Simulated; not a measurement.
Input

```
crystal:
  lattice:
    - [5.3785116037, 0.0, 0.0]
    - [0.0, 5.3785116037, 0.0]
    - [0.0, 0.0, 5.3785116037]
  atoms:
    - { symbol: Cd, position: [0.0, 0.0, 0.0] }
    - { symbol: Cu, position: [0.5, 0.5, 0.5] }
    - { symbol: I, position: [0.0, 0.5, 0.5] }
    - { symbol: I, position: [0.5, 0.0, 0.5] }
    - { symbol: I, position: [0.5, 0.5, 0.0] }
basis:
  ecutwfc: 420
kpoints:
  mp_grid: { grid: [8, 8, 8] }
hamiltonian:
  xc: pbe
scf:
  occupations: { method: gaussian, width: 0.1 }
output:
  forces: true
  stress: true
  eigenvalues: true
  write_density: true
  write_potential: true
  elf: true
  volumetric_format: npy
relax:
  adjacent_minimum: "off"
  f_tol: 0.01
  max_steps: 80
  cell: { stress_tol: 0.05 }
```

Run with:

```sh
dft run input.yaml --threads 1 --pin off --max-ram 2560MiB --backend cpu --events-out ev --progress --plain --runs-dir out
```

Below, planes, directions and counts refer to the conventional cell (a = 5.46 Å, b = 5.46 Å, c = 5.46 Å, α = 90.00°, β = 90.00°, γ = 90.00°).

The fields are those of the run's last geometry, not of the input's.

Space group Pm-3m; started from the cubic perovskite_221 prototype, which need not be the ambient phase; computed without spin polarisation.

All numbers below come from DFT PBE, scalar-relativistic, plane waves, PAW.

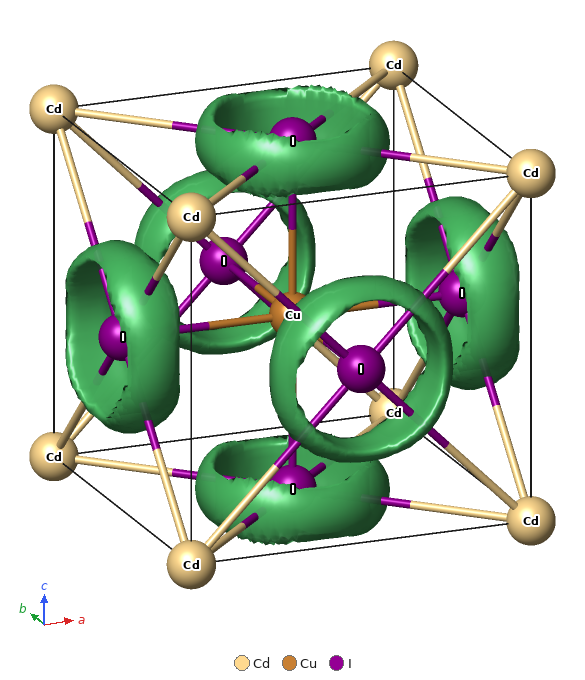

CdCuI$_{3}$. Isosurface of the ELF at 0.75 (green), seen at an oblique angle. Core shells and regions of very low density are left out. Sticks mark near contacts.

Identify the bonds, lone pairs and shells in this picture.

Answer. The ELF exceeds this value in three regions wrapped around I (the valence shell of each), counted in one cell of 5 atoms. Regions shared between cells count once.

Values along some short contacts:
Cu–I (2.73 Å): the ELF is about 0.50 at the midpoint. Cd–I (3.86 Å): the ELF peaks at about 0.80 in the valence shell of I, 1.3 Å from its nucleus, and drops to about 0.10 between the two atoms.

Timing: the PBE cell relaxation behind this (5 atoms in its input) took 92 s on one thread of Arm Neoverse V1, with a peak memory of 0.56 GiB. The host was shared with other jobs. The program was a development build.
